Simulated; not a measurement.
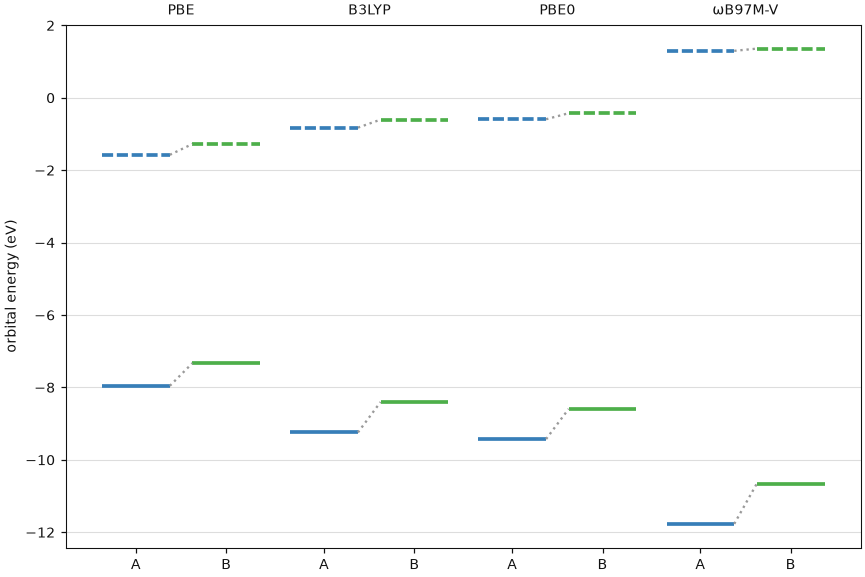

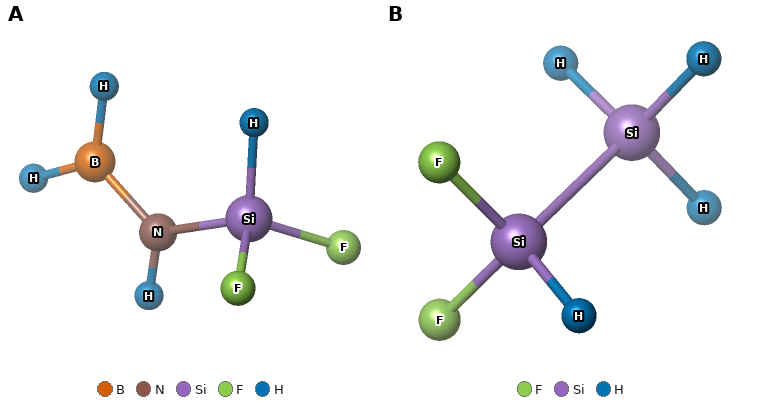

One change: A, BSiNH₄F₂ (SMILES BN[SiH](F)F), becomes B, Si₂H₄F₂ (SMILES F[SiH](F)[SiH3]). BNH₃ (bound through N) on Si is replaced by SiH₃. HOMO (solid) and LUMO (dashed) computed in def2-TZVPP at PBE0-D4/def2-TZVP geometries, both minima by their frequencies, gas phase. Empty levels above zero depend strongly on the basis.

### What does the change do to HOMO and LUMO?

PBE: the HOMO rises by 0.63 eV, the LUMO rises by 0.30 eV, and the separation goes from 6.38 to 6.05 eV. B3LYP: the HOMO rises by 0.84 eV, the LUMO rises by 0.22 eV, and the separation goes from 8.42 to 7.80 eV. PBE0: the HOMO rises by 0.83 eV, the LUMO rises by 0.17 eV, and the separation goes from 8.83 to 8.17 eV. ωB97M-V: the HOMO rises by 1.11 eV, the LUMO rises by 0.06 eV, and the separation goes from 13.07 to 12.02 eV.

### Do the functionals agree on the effect?

They agree on the direction for both levels; the HOMO shift lies between 0.63 and 1.11 eV and the LUMO shift between 0.06 and 0.30 eV, while the separations themselves differ by up to 6.7 eV between functionals.

Caveats: one conformer of each flexible molecule.
